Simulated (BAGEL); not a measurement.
**A workflow on BHF2 (SMILES FBF)**

We compute a single-point energy (HF/cc-pVDZ-DK), then energy and forces (CASPT2(2,2)/cc-pVDZ-DK) of BHF2. 

The results are computed with BAGEL 1.2.2.

4 further runs of the same task are left out: 1 that didn't finish, 3 set aside as unsound or not needed.

### Step 1. The structure to begin with

BHF2: 4 atoms, total charge 0, spin state singlet. SMILES: `FBF`. The shape is that of a PBE0-D4/def2-TZVP optimisation.

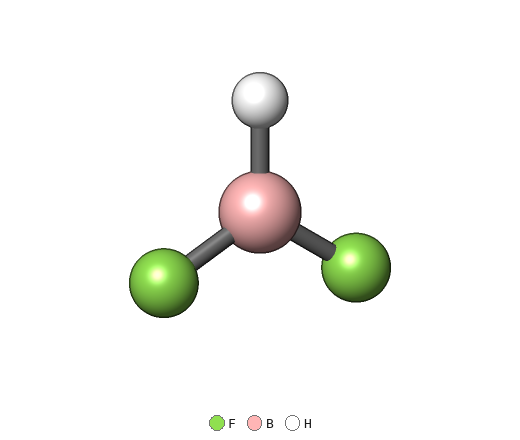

The structure, seen from a chosen angle (fluorine green, boron pink, hydrogen white).

### Step 2. The energy at HF/cc-pVDZ-DK (DKH2, density fitting with qzvpp-jkfit) (run 1)

Input file calc.json:

```json
{ "bagel" : [

{
  "title" : "molecule",
  "basis" : "cc-pvdz-dk.json",
  "df_basis" : "qzvpp-jkfit",
  "angstrom" : false,
  "dkh" : true,
  "geometry" : [
    { "atom" : "F", "xyz" : [  2.18131087,  0.86341587, -0.68389188 ] },
    { "atom" : "B", "xyz" : [ -0.00359048, -0.05858151,  0.04762110 ] },
    { "atom" : "F", "xyz" : [ -2.07000600,  0.99909820, -0.82940080 ] },
    { "atom" : "H", "xyz" : [ -0.10771439, -1.80393256,  1.46567158 ] }
  ]
},
{
  "title" : "hf"
},
{
  "title" : "print",
  "file" : "orbitals.molden",
  "orbitals" : true
}

]}
```

The basis set cc-pVDZ-DK is read from a file made from the Basis Set Exchange's data (not shown).

The run is started by

```console
$ BAGEL_NUM_THREADS=1 BAGEL calc.json > calc.out
```

The program printed:

```text
* using 1 threads per process

  ===============================================================
  ===============================================================

  *** Geometry ***

  { "atom" : "F", "xyz" : [      2.181311,      0.863416,     -0.683892 ] },
  { "atom" : "B", "xyz" : [     -0.003590,     -0.058582,      0.047621 ] },
  { "atom" : "F", "xyz" : [     -2.070006,      0.999098,     -0.829401 ] },
  { "atom" : "H", "xyz" : [     -0.107714,     -1.803933,      1.465672 ] },

  Number of auxiliary basis functions:      247

  Since a DF basis is specified, we compute 2- and 3-index integrals:
    o Being stored without compression. Storage requirement is 0.004 GB

  Number of basis functions:       47
  Number of electrons      :       24

    * METHOD: MOLECULE                             0.05

  *** RHF ***

  === Nuclear Repulsion ===
    61.8885546930

      * DIIS with orbital gradients will be used.

  === RHF iteration (cc-pvdz-dk.json) ===
      0       -224.27514442          0.02423708           0.01
      1       -224.38737958          0.01596242           0.01
      2       -224.44494218          0.00150577           0.01
      3       -224.44560394          0.00017448           0.01
      4       -224.44561325          0.00004121           0.01
      5       -224.44561386          0.00000808           0.01
      6       -224.44561389          0.00000200           0.01
      7       -224.44561389          0.00000023           0.01
      8       -224.44561389          0.00000011           0.01
      9       -224.44561389          0.00000001           0.01
     10       -224.44561389          0.00000000           0.01
    * SCF iteration converged.

    * Permanent dipole moment:
           (    0.020433,     0.338106,    -0.274736) a.u.

    * METHOD: HF                                   0.14

    * METHOD: PRINT                                0.01

  ===============================================================
```

Run time: 0.32 s. Hardware: 1 thread of Arm Neoverse V1, shared host.

### Step 3. Energy and gradient at CASPT2(2,2)/cc-pVDZ-DK (DKH2, density fitting with qzvpp-jkfit, 2 states averaged, root 2) (run 2)

Input file input.json:

```json
{ "bagel" : [

{
  "title" : "molecule",
  "basis" : "cc-pvdz-dk.json",
  "df_basis" : "qzvpp-jkfit",
  "angstrom" : false,
  "dkh" : true,
  "geometry" : [
    { "atom" : "F", "xyz" : [     2.18131087,     0.86341587,    -0.68389188 ] },
    { "atom" : "B", "xyz" : [    -0.00359048,    -0.05858151,     0.04762110 ] },
    { "atom" : "F", "xyz" : [    -2.07000600,     0.99909820,    -0.82940080 ] },
    { "atom" : "H", "xyz" : [    -0.10771439,    -1.80393256,     1.46567158 ] }
  ]
},

{ "title" : "hf" },

{
  "title" : "force",
  "target" : 1,
  "method" : [
    {
      "title" : "caspt2",
      "smith" : {
        "method" : "caspt2",
        "ms" : true,
        "xms" : true,
        "sssr" : true,
        "shift" : 0.15,
        "ncore" : 3
      },
      "nstate" : 2,
      "nact" : 2,
      "nclosed" : 11,
      "active" : [4, 15],
      "maxiter" : 200,
      "natocc" : true
    }
  ]
}

]}
```

The basis set cc-pVDZ-DK is read from a file made from the Basis Set Exchange's data (not shown).

The run is started by

```console
$ BAGEL_NUM_THREADS=1 BAGEL input.json > input.out
```

The program printed:

```text
* using 1 threads per process

  ===============================================================
  ===============================================================

  *** Geometry ***

  { "atom" : "F", "xyz" : [      2.181311,      0.863416,     -0.683892 ] },
  { "atom" : "B", "xyz" : [     -0.003590,     -0.058582,      0.047621 ] },
  { "atom" : "F", "xyz" : [     -2.070006,      0.999098,     -0.829401 ] },
  { "atom" : "H", "xyz" : [     -0.107714,     -1.803933,      1.465672 ] },

  Number of auxiliary basis functions:      247

  Since a DF basis is specified, we compute 2- and 3-index integrals:
    o Being stored without compression. Storage requirement is 0.004 GB

  Number of basis functions:       47
  Number of electrons      :       24

    * METHOD: MOLECULE                             0.05

  *** RHF ***

  === Nuclear Repulsion ===
    61.8885546930

      * DIIS with orbital gradients will be used.

  === RHF iteration (cc-pvdz-dk.json) ===
      0       -224.27514442          0.02423708           0.01
      1       -224.38737958          0.01596242           0.01
      2       -224.44494218          0.00150577           0.01
[... 7 lines of this table left out ...]
     10       -224.44561389          0.00000000           0.01
    * SCF iteration converged.

    * Permanent dipole moment:
[... 28 lines left out ...]
    * Second-order optimization converged. *
[... 12 lines left out ...]
     * ci vector, state   0, <S^2> = 0.0000
[... 2 lines left out ...]
     * ci vector, state   1, <S^2> = 0.0000
[... 13 lines left out ...]
  ++ State-averaged Fock matrix over basis states ++

                         0                   1
     0       -3.2259003380       -0.0000051819
     1       -0.0000051819       -1.4126057251

  ++ Extended multi-state CASPT2 (XMS-CASPT2) rotation matrix ++

                         0                   1
     0       -1.0000000000        0.0000028578
[... 151 further lines ...]
       41    -0.65090345     0.00265396      0.02
       42    -0.65302629     0.00263726      0.02
       43    -0.65101669     0.00263630      0.02
[... 5 lines of this table left out ...]
       49    -0.66491036     0.00258763      0.02

      -------------------
      *** Convergence not reached ***

    * CASPT2 energy:  -222.817388058741
    * Permanent dipole moment: CASPT2 unrelaxed
           (   -0.046333,    -0.790996,     0.642696) a.u.

  === CASSCF Z-vector iteration ===

         0      0.0013287002     0.0005336256      0.01
         1      0.0002525845     0.0027328868      0.01
         2      0.0002175696     0.0006072487      0.01
[... 16 lines of this table left out ...]
        19      0.0000000058     0.0000000005      0.01
    * Permanent dipole moment: CASPT2 relaxed
           (   -0.036486,    -0.579211,     0.470580) a.u.

  * Nuclear energy gradient

    o Atom   0
        x         -4.2306537615
        y          0.2390781530
        z          0.1659302726
    o Atom   1
        x         -4.2299116388
        y          0.8415313250
        z         -1.1918042257
    o Atom   2
        x          8.2813819376
        y         -2.5295892510
        z          2.3740546004
    o Atom   3
        x          0.1791834625
        y          1.4489797589
        z         -1.3481806473

    * METHOD: FORCE                                2.73

  ===============================================================
```

It took 3.3 s on 1 thread of Arm Neoverse V1, shared host.

The iterations ended before the threshold was met.

### Step 4. Outcome

| quantity | value |
| --- | --- |
| run 1, HF/cc-pVDZ-DK: total energy | -224.44561 Eh |
| run 1, HF/cc-pVDZ-DK: dipole moment | 1.11 D |
| run 1, HF/cc-pVDZ-DK: HOMO energy | -15.12 eV |
| run 1, HF/cc-pVDZ-DK: LUMO energy | 3.69 eV |
| run 1, HF/cc-pVDZ-DK: HOMO–LUMO gap | 18.81 eV |
| run 2, CASPT2(2,2)/cc-pVDZ-DK | no result (not converged) |

1 of the 2 runs did not end normally.
